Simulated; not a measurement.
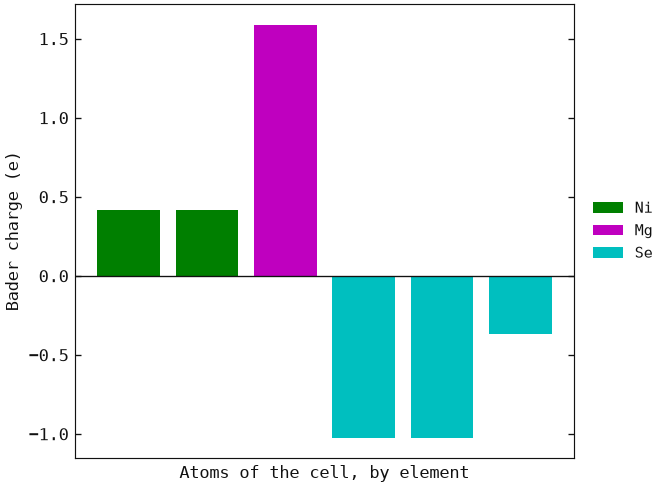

Bader charges of the atoms (positive: electrons lost).

System: MgNi₂Se₃, space group P-3m1, 6 atoms in the cell.

Space group P-3m1 (No. 164). a = 3.674 Å, b = 3.674 Å, c = 8.830 Å, α = 90.00°, β = 90.00°, γ = 120.00°
| atom | site | symmetry | x | y | z |
| --- | --- | --- | --- | --- | --- |
| Mg | 1b | -3m. | 0.0000 | 0.0000 | 0.5000 |
| Ni | 2d | 3m. | 0.6667 | 0.3333 | 0.8365 |
| Se | 2d | 3m. | 0.3333 | 0.6667 | 0.6963 |
| Se | 1a | -3m. | 0.0000 | 0.0000 | 0.0000 |

Computed with an electronic-structure code: DFT PBE, scalar-relativistic, plane waves, PAW, no spin polarisation, 12×12×4 k mesh, 420 eV cutoff, Gaussian smearing of 0.1 eV.

### Which way does charge flow, and how much?

The Bader charges are Mg +1.59 e, Ni +0.42 e and Se from −1.02 to −0.37 e. Summed over the cell, Mg gives up most (1.6 e) and Se takes most (2.4 e).

### Are all Se atoms alike?

The charges of the Se atoms differ by up to 0.65 e, so they sit on unlike sites.

The structure is an invented one, so it need not be a known or stable phase.

The PBE single point behind this (6 atoms in its input) took 4.2 min of wall time on one thread of Intel Xeon at 2.5 GHz (Skylake/Cascade Lake), with a peak memory of 0.78 GiB. The host was shared, so the time is rough. The program was a development build.
